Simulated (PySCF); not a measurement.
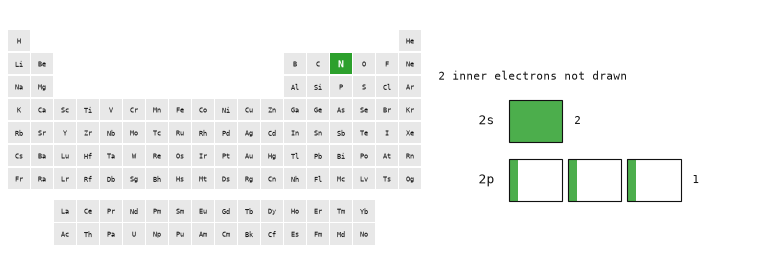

Fig. 1: Left, the place of nitrogen in the periodic table; right, the outer shells of the nominal configuration: a box for each of the 2l + 1 orbitals, shaded by the share of the shell that is filled, with the electron count at the right.

# N²⁺: atomic calculation

- system: N²⁺, configuration 1s2 2s2 2p1, multiplicity 2.
- method: unrestricted HSE06, dyall-acv3z, spin-free X2C-1e, Gaussian nucleus (PySCF)

## Input
```python
from pyscf import gto, scf, dft, mp, cc
import basis_set_exchange as bse
mol = gto.M(atom="N 0 0 0", charge=2, spin=1, symmetry="D2h",
            basis=gto.basis.parse(bse.get_basis("dyall-acv3z", elements=["N"], fmt="nwchem")),
            nucmod="G")
mf = dft.UKS(mol, xc="HSE06").sfx2c1e()
mf.irrep_nelec = {'Ag': (2, 2), 'B2u': (1, 0)}
mf.kernel()
```

The script is an equivalent of what the driver set up; the driver started from orbitals of its own, so the log can be shorter than this script's would be, and it computed the properties (radii, ⟨L²⟩, response) afterwards. It held the occupations shell by shell, which the script's counts by irreducible representation don't always enforce.

Hardware: 1 CPU thread, shared host.

## Output (extracts)
```
damping factor = 0
level_shift factor = 0
DIIS = <class 'pyscf.scf.diis.CDIIS'>
diis_start_cycle = 1
diis_space = 10
diis_damp = 0
SCF conv_tol = 1e-09
SCF conv_tol_grad = None
number electrons alpha = 3  beta = 2
XC functionals = HSE06
    J. Heyd, G. E. Scuseria, and M. Ernzerhof.,  J. Chem. Phys. 118, 8207 (2003)
    J. Heyd, G. E. Scuseria, and M. Ernzerhof.,  J. Chem. Phys. 124, 219906 (2006)
    A. V. Krukau, O. A. Vydrov, A. F. Izmaylov, and G. E. Scuseria.,  J. Chem. Phys. 125, 224106 (2006)
cycle= 1 E= -52.9429559415594  delta_E= -0.00368  |g|= 0.0116  |ddm|= 0.0514
cycle= 2 E= -52.9429965145554  delta_E= -4.06e-05  |g|= 0.0015  |ddm|= 0.00399
cycle= 3 E= -52.9429973749321  delta_E= -8.6e-07  |g|= 8.26e-05  |ddm|= 0.000649
cycle= 4 E= -52.9429973770334  delta_E= -2.1e-09  |g|= 1.11e-05  |ddm|= 4.39e-05
cycle= 5 E= -52.9429973770563  delta_E= -2.29e-11  |g|= 2.45e-07  |ddm|= 5.13e-06
converged SCF energy = -52.9429973770563  <S^2> = 0.75182943  2S+1 = 2.0018286
```

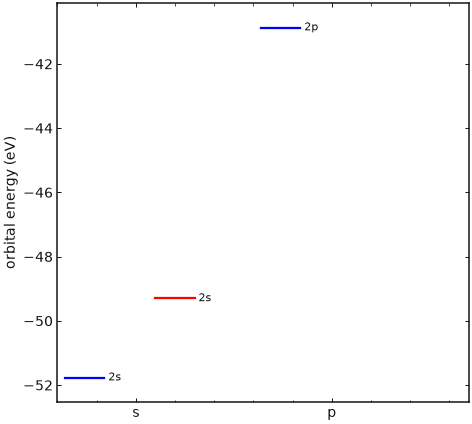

Fig. 2: Orbital energies of the mean field, from the top down to −51.8 eV, by angular momentum, α spin at the left of each column and β at the right; ×n counts the orbitals under one label. The highest filled orbital is 2p α at −40.9 eV, the lowest empty one p α at −35.9 eV.

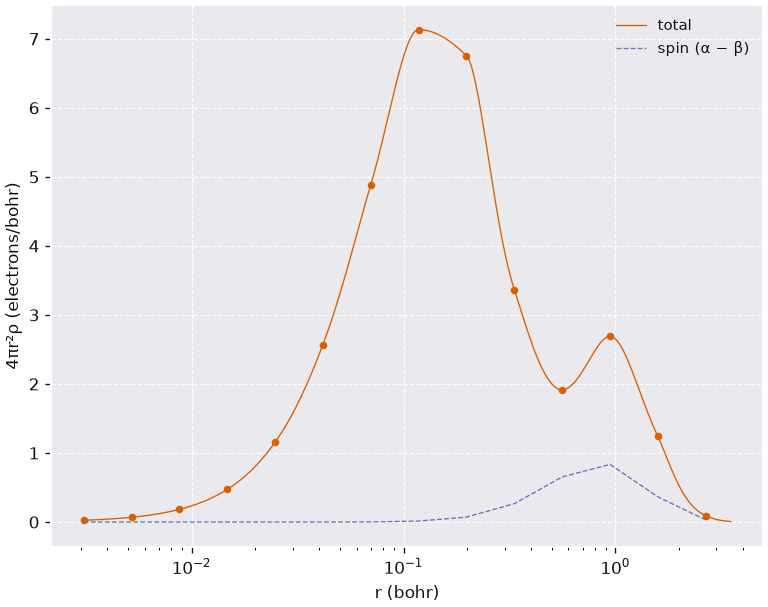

Fig. 3: Spherically averaged radial density 4πr²ρ of the mean field and its spin part; markers are the stored points, which are sparse, and the line is a monotone interpolation between them. The largest stored value is 7.13 electrons/bohr at r = 0.12 bohr. Root-mean-square radii of the shells: 1s 0.266, 2p 1.24, 2s 1.28 bohr.

## Key numbers

- outcome: converged
- total energy: −52.942997 hartree
- ⟨S²⟩: 0.752
- ⟨L²⟩: 2.01
- SCF iterations: 5
- CPU time: 0.81 s (integrals apart)
